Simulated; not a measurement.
# LiPO (element-swapped structure): how the settings move a single-point run

Question: which choices in the input matter for LiPO (element-swapped structure)?

Program: an electronic-structure code. Level of theory: reference: DFT PBE, plane waves, PAW, scalar-relativistic, no spin polarisation. These are calculated values, not measurements.

**1. The structure to begin with**

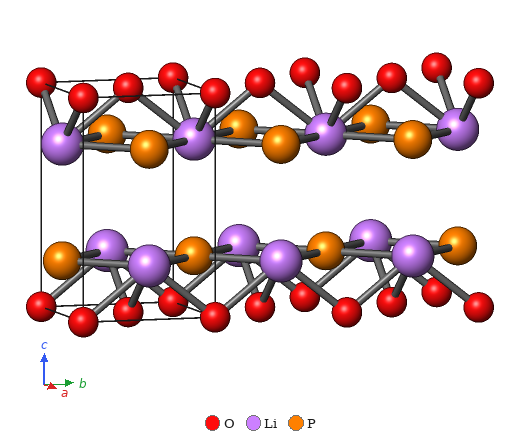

The starting structure, seen slightly off an axis (oxygen red, lithium purple, phosphorus orange). 1×3×1 cells are drawn. Atoms on the faces are drawn again on the opposite ones.

As a file:

```
O Li P
1.0
     3.54959    0.00000    0.00000
     0.00000    3.54959    0.00000
     0.00000    0.00000    5.79225
O Li P
2 2 2
Direct
  0.00000 0.00000 0.00000
  0.50000 0.50000 0.00000
  0.50000 0.00000 0.76000
  0.00000 0.50000 0.24000
  0.50000 0.00000 0.24000
  0.00000 0.50000 0.76000
```

**2. Baseline**

The input, input.yaml:

```yaml
crystal:
  lattice:
    - [3.549591, 0.0, 0.0]
    - [0.0, 3.549591, 0.0]
    - [0.0, 0.0, 5.792248]
  atoms:
    - { symbol: O, position: [0.0, 0.0, 0.0] }
    - { symbol: O, position: [0.5, 0.5, 0.0] }
    - { symbol: Li, position: [0.5, 0.0, 0.76] }
    - { symbol: Li, position: [0.0, 0.5, 0.24] }
    - { symbol: P, position: [0.5, 0.0, 0.24] }
    - { symbol: P, position: [0.0, 0.5, 0.76] }
  symmetry: { tolerance: 0.0003 }
kpoints:
  mp_grid: { grid: [5, 5, 3], shift: [0, 0, 0] }
magnetization:
  spin_polarized: false
scf:
  occupations: { method: fermi_dirac }
hamiltonian:
  pseudopotentials: { kind: paw }
  xc: pbe
basis:
  ecutwfc: 420
output:
  forces: true
  stress: true
  eigenvalues: true
  write_density: true
  write_potential: true
  elf: true
  volumetric_format: npy
```

Launch:

```sh
dft run input.yaml --threads 1 --pin off --max-ram 2560MiB --backend cpu --events-out ev --progress --plain --runs-dir out
```

The program printed (excerpt; [...] marks lines left out):

```text
Warning: RAYON_NUM_THREADS=1 ignored (pool sized by the plan → 1); use --threads N
[...]
Pseudopotentials: kind: paw
Pseudopotential: O, paw, valence charge 6, recommended cutoff 420 eV (normal), O.paw
Pseudopotential: Li, paw, valence charge 3, recommended cutoff 420 eV (normal), Li.paw
Pseudopotential: P, paw, valence charge 5, recommended cutoff 420 eV (normal), P.paw
Functional definition: PBE
[...]
Crystal: 6 atoms, lattice volume = 72.980 Å³
Basis set: ecut = 420 eV, 1415 PW (Γ), exchange–correlation on 48×48×80 points (8 copies of the dense FFT grid, shifted against one another)
Bands: 20, of which v1, the nominal top of the filled ones, is band 14 counted from 1 (13 counted from 0)
Symmetry: 16 space group operations
Space group: P4/nmm (ITA 129), of the structure as read, at distance tolerance 1.3e-3 Å
k-points: 12 of 75
[...]
SCF iter   1: F=—  HF=-3050.760381 eV  |F-HF|=—  |Δ(HF+E_count)|=         —  Δρ=7.35e-3  dr2=3.66e-2  ethr=1.77e-3  ⟨swp⟩=6.4  Hψ=1355  notcnv=0
[...]
SCF iter   7: F=-3050.751832 eV  HF=-3050.751832 eV  |F-HF|=2.05e-9  |Δ(HF+E_count)|=   1.18e-8  Δρ=2.76e-6  dr2=5.23e-9  ethr=3.57e-10  ⟨swp⟩=12.1  Hψ=1738  notcnv=0
[...]
SCF converged after 7 iterations
Free energy (F): -3050.751832 eV
[...]
E sigma→0 (E₀):  -3050.707207 eV
Entropy (-TS):   -0.089250 eV (-14.875 meV/atom)
Fermi energy:    6.649628 eV
[...]
--- Forces (eV/Å), atoms counted from 1 ---
  atom   1  O      0.00000000     0.00000000    -0.00000000
  atom   2  O      0.00000000     0.00000000     0.00000000
  atom   3  Li     0.00000000     0.00000000     0.30165686
  atom   4  Li     0.00000000     0.00000000    -0.30165686
  atom   5  P      0.00000000     0.00000000    -0.02995097
  atom   6  P      0.00000000     0.00000000     0.02995097
[...]
--- Stress (GPa, compression-positive) ---
        7.733936       0.000000       0.000000
        0.000000       7.733936       0.000000
        0.000000       0.000000      -9.485936
  P = ⅓ Tr σ = 1.9940 GPa (19.940 kbar)
--- Band table (eV; the first three rows and the last of 12) ---
  k-point 0: bands = ["-39.2987", "-39.2957", "-13.7483", "-11.0247", "-4.6934", "-3.0585", "0.0519", "0.0519", "2.7467", "3.5951", "3.9620", "3.9620", "5.0503", "6.8427", "6.8427", "7.1073", "7.8288", "7.8288", "12.7628", "13.0106"]
[...]
```

Wall time 1.7 s (1 thread of Arm Neoverse V1, shared host); peak memory 0.3 GiB.

**3. Again, with mixing.algorithm msr1, mixing.beta 0.1, eigensolver.kind davidson**

Changes to input.yaml since step 2:

```diff
@@ -19,2 +19,4 @@
   occupations: { method: fermi_dirac }
+  mixing: { algorithm: msr1, beta: 0.1 }
+  eigensolver: { kind: davidson }
 hamiltonian:
@@ -28,5 +30 @@
   eigenvalues: true
-  write_density: true
-  write_potential: true
-  elf: true
-  volumetric_format: npy
```

Launch:

```sh
dft run input.yaml --threads 1 --pin off --max-ram 2560MiB --backend cpu --events-out ev --progress --plain --runs-dir out
```

The program printed (excerpt; [...] marks lines left out):

```text
Warning: RAYON_NUM_THREADS=1 ignored (pool sized by the plan → 1); use --threads N
[...]
[... 5 set-up lines as earlier in the session ...]
[...]
Crystal: 6 atoms, lattice volume = 72.980 Å³
Basis set: ecut = 420 eV, 1415 PW (Γ), exchange–correlation on 48×48×80 points (8 copies of the dense FFT grid, shifted against one another)
Bands: 20, of which v1, the nominal top of the filled ones, is band 14 counted from 1 (13 counted from 0)
[... 2 set-up lines as earlier in the session ...]
k-points: 12 of 75
[...]
SCF converged after 8 iterations
Free energy (F): -3050.751832 eV
[...]
E sigma→0 (E₀):  -3050.707206 eV
Entropy (-TS):   -0.089252 eV (-14.875 meV/atom)
Fermi energy:    6.649653 eV
[...]
--- Forces (eV/Å), atoms counted from 1 ---
  atom   1  O      0.00000000     0.00000000     0.00000000
  atom   2  O      0.00000000     0.00000000     0.00000000
  atom   3  Li     0.00000000     0.00000000     0.30158061
  atom   4  Li     0.00000000     0.00000000    -0.30158061
  atom   5  P      0.00000000     0.00000000    -0.03000177
  atom   6  P      0.00000000     0.00000000     0.03000177
[...]
--- Stress (GPa, compression-positive) ---
        7.734400       0.000000       0.000000
        0.000000       7.734400       0.000000
        0.000000       0.000000      -9.485392
  P = ⅓ Tr σ = 1.9945 GPa (19.945 kbar)
--- Band table (eV; the first three rows and the last of 12) ---
  k-point 0: bands = ["-39.2986", "-39.2956", "-13.7483", "-11.0246", "-4.6934", "-3.0585", "0.0520", "0.0520", "2.7468", "3.5951", "3.9621", "3.9621", "5.0503", "6.8427", "6.8427", "7.1073", "7.8288", "7.8288", "12.7628", "13.0106"]
[...]
```

It took 1.7 s on 1 thread of Arm Neoverse V1, shared host; peak memory 0.29 GiB.

With the changed mixing and solver the energy agrees within 0.5 meV/atom.

**4. Variant: eigensolver.kind davidson, xc pbesol**

Changes to input.yaml since step 2:

```diff
@@ -19,5 +19,6 @@
   occupations: { method: fermi_dirac }
+  eigensolver: { kind: davidson }
 hamiltonian:
   pseudopotentials: { kind: paw }
-  xc: pbe
+  xc: pbesol
 basis:
@@ -28,5 +29 @@
   eigenvalues: true
-  write_density: true
-  write_potential: true
-  elf: true
-  volumetric_format: npy
```

Launch:

```sh
dft run input.yaml --threads 1 --pin off --max-ram 2560MiB --backend cpu --events-out ev --progress --plain --runs-dir out
```

The program printed (excerpt; [...] marks lines left out):

```text
Warning: RAYON_NUM_THREADS=1 ignored (pool sized by the plan → 1); use --threads N
[...]
[... 4 set-up lines as earlier in the session ...]
Functional definition: PBEsol
[...]
Crystal: 6 atoms, lattice volume = 72.980 Å³
Basis set: ecut = 420 eV, 1415 PW (Γ), exchange–correlation on 48×48×80 points (8 copies of the dense FFT grid, shifted against one another)
Bands: 20, of which v1, the nominal top of the filled ones, is band 14 counted from 1 (13 counted from 0)
[... 2 set-up lines as earlier in the session ...]
k-points: 12 of 75
[...]
SCF converged after 7 iterations
Free energy (F): -3003.134154 eV
[...]
E sigma→0 (E₀):  -3003.089918 eV
Entropy (-TS):   -0.088471 eV (-14.745 meV/atom)
Fermi energy:    6.563091 eV
[...]
--- Forces (eV/Å), atoms counted from 1 ---
  atom   1  O      0.00000000     0.00000000     0.00000000
  atom   2  O      0.00000000     0.00000000     0.00000000
  atom   3  Li     0.00000000     0.00000000     0.34982955
  atom   4  Li     0.00000000     0.00000000    -0.34982955
  atom   5  P      0.00000000     0.00000000    -0.31890135
  atom   6  P      0.00000000     0.00000000     0.31890135
[...]
--- Stress (GPa, compression-positive) ---
        4.535298       0.000000       0.000000
        0.000000       4.535298       0.000000
        0.000000       0.000000     -12.992067
  P = ⅓ Tr σ = -1.3072 GPa (-13.072 kbar)
--- Band table (eV; the first three rows and the last of 12) ---
  k-point 0: bands = ["-38.6866", "-38.6832", "-13.7789", "-10.9970", "-4.7687", "-3.0957", "-0.0786", "-0.0786", "2.6370", "3.5232", "3.8840", "3.8840", "4.9526", "6.7606", "6.7606", "6.9765", "7.7681", "7.7681", "12.6476", "12.8544"]
[...]
```

Wall time 1.7 s (1 thread of Arm Neoverse V1, shared host); peak memory 0.29 GiB.

Total energies don't compare across a change of functional; the pressure goes from 2.0 to -1.3 GPa and the largest force goes from 0.30 to 0.35 eV/Å. At this fixed cell a lower pressure means that this functional prefers a smaller volume than the reference.

**5. Changing settings: ecutwfc 33.1 Ry**

Changes to input.yaml since step 2:

```diff
@@ -23,3 +23,3 @@
 basis:
-  ecutwfc: 420
+  ecutwfc: "33.1 Ry"
 output:
```

Launch:

```sh
dft run input.yaml --threads 1 --pin off --max-ram 2560MiB --backend cpu --events-out ev --progress --plain --runs-dir out
```

The program printed (excerpt; [...] marks lines left out):

```text
Warning: RAYON_NUM_THREADS=1 ignored (pool sized by the plan → 1); use --threads N
[...]
[... 5 set-up lines as earlier in the session ...]
[...]
Crystal: 6 atoms, lattice volume = 72.980 Å³
Basis set: ecut = 450.3484423711014 eV, 1573 PW (Γ), exchange–correlation on 50×50×90 points (8 copies of the dense FFT grid, shifted against one another)
Bands: 20, of which v1, the nominal top of the filled ones, is band 14 counted from 1 (13 counted from 0)
[... 2 set-up lines as earlier in the session ...]
k-points: 12 of 75
[...]
SCF converged after 7 iterations
Free energy (F): -3050.760726 eV
[...]
E sigma→0 (E₀):  -3050.716098 eV
Entropy (-TS):   -0.089256 eV (-14.876 meV/atom)
Fermi energy:    6.649798 eV
[...]
--- Forces (eV/Å), atoms counted from 1 ---
  atom   1  O      0.00000000     0.00000000     0.00000000
  atom   2  O      0.00000000     0.00000000     0.00000000
  atom   3  Li     0.00000000     0.00000000     0.30133300
  atom   4  Li     0.00000000     0.00000000    -0.30133300
  atom   5  P      0.00000000     0.00000000    -0.02876585
  atom   6  P      0.00000000     0.00000000     0.02876585
[...]
--- Stress (GPa, compression-positive) ---
        7.741278       0.000000       0.000000
        0.000000       7.741278       0.000000
        0.000000       0.000000      -9.477320
  P = ⅓ Tr σ = 2.0017 GPa (20.017 kbar)
--- Band table (eV; the first three rows and the last of 12) ---
  k-point 0: bands = ["-39.2986", "-39.2957", "-13.7476", "-11.0234", "-4.6933", "-3.0581", "0.0519", "0.0519", "2.7463", "3.5956", "3.9614", "3.9614", "5.0507", "6.8427", "6.8427", "7.1073", "7.8291", "7.8291", "12.7631", "13.0107"]
[...]
```

Run time: 2 s. Hardware: 1 thread of Arm Neoverse V1, shared host; peak memory 0.31 GiB.

Changing the cutoff moves the energy by -1.5 meV/atom. The lower cutoff gives the higher energy, as a smaller basis usually does.

**6. Changing settings: xc_grid 4**

Changes to input.yaml since step 2:

```diff
@@ -24,2 +24,3 @@
   ecutwfc: 420
+  xc_grid: 4
 output:
```

Launch:

```sh
dft run input.yaml --threads 1 --pin off --max-ram 2560MiB --backend cpu --events-out ev --progress --plain --runs-dir out
```

The program printed (excerpt; [...] marks lines left out):

```text
Warning: RAYON_NUM_THREADS=1 ignored (pool sized by the plan → 1); use --threads N
[...]
[... 5 set-up lines as earlier in the session ...]
[...]
Crystal: 6 atoms, lattice volume = 72.980 Å³
Basis set: ecut = 420 eV, 1415 PW (Γ), exchange–correlation on 96×96×160 points (64 copies of the dense FFT grid, shifted against one another)
Bands: 20, of which v1, the nominal top of the filled ones, is band 14 counted from 1 (13 counted from 0)
[... 2 set-up lines as earlier in the session ...]
k-points: 12 of 75
[...]
SCF converged after 7 iterations
Free energy (F): -3050.751857 eV
[...]
E sigma→0 (E₀):  -3050.707232 eV
Entropy (-TS):   -0.089250 eV (-14.875 meV/atom)
Fermi energy:    6.649630 eV
[...]
--- Forces (eV/Å), atoms counted from 1 ---
  atom   1  O      0.00000000     0.00000000     0.00000000
  atom   2  O      0.00000000     0.00000000     0.00000000
  atom   3  Li     0.00000000     0.00000000     0.30164599
  atom   4  Li     0.00000000     0.00000000    -0.30164599
  atom   5  P      0.00000000     0.00000000    -0.02995215
  atom   6  P      0.00000000     0.00000000     0.02995215
[...]
--- Stress (GPa, compression-positive) ---
        7.733998       0.000000       0.000000
        0.000000       7.733998       0.000000
        0.000000       0.000000      -9.485894
  P = ⅓ Tr σ = 1.9940 GPa (19.940 kbar)
--- Band table (eV; the first three rows and the last of 12) ---
  k-point 0: bands = ["-39.2987", "-39.2957", "-13.7483", "-11.0247", "-4.6934", "-3.0585", "0.0519", "0.0519", "2.7467", "3.5951", "3.9620", "3.9620", "5.0503", "6.8427", "6.8427", "7.1073", "7.8288", "7.8288", "12.7628", "13.0106"]
[...]
```

Wall time 2 s (1 thread of Arm Neoverse V1, shared host); peak memory 0.35 GiB.

Changing the numerical grids leaves the energy as it was (0.0 meV/atom).

**7. Side by side**

```tsv
run	ending	energy change	pressure (GPa)	gap (eV)	force (eV/Å)	cycles	time
reference	converged	0	2.0	0.00	0.30	7	1.7 s (other work)
1: mixing.algorithm msr1, mixing.beta 0.1, eigensolver.kind davidson	converged	0.0 meV/atom	2.0	0.00	0.30	8	1.7 s
2: eigensolver.kind davidson, xc pbesol	converged	not comparable	-1.3	0.00	0.35	7	1.7 s
3: ecutwfc 33.1 Ry	converged	-1.5 meV/atom	2.0	0.00	0.30	7	2 s
4: xc_grid 4	converged	0.0 meV/atom	2.0	0.00	0.30	7	2 s
```

Times don't compare one to one where runs were asked for different outputs or read a saved state (see the inputs); cycles count all SCF loops of a run, searches for a lower state included, where those made up much of it.

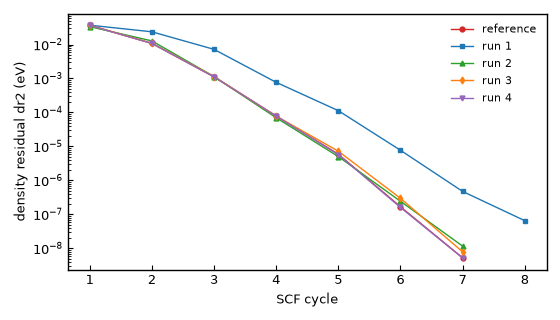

Residual by cycle in the longest SCF loop of each run; runs are numbered as in the table.

Among the runs that keep the physical model, «ecutwfc 33.1 Ry» moves the energy most (-1.5 meV/atom). The pressure spans -1.3 to 2.0 GPa over the reference and the variants of the same charge on sound settings.

The reference is no final answer either: its mesh is coarse for a cell with so small a gap or none; the structure is made up and not relaxed.
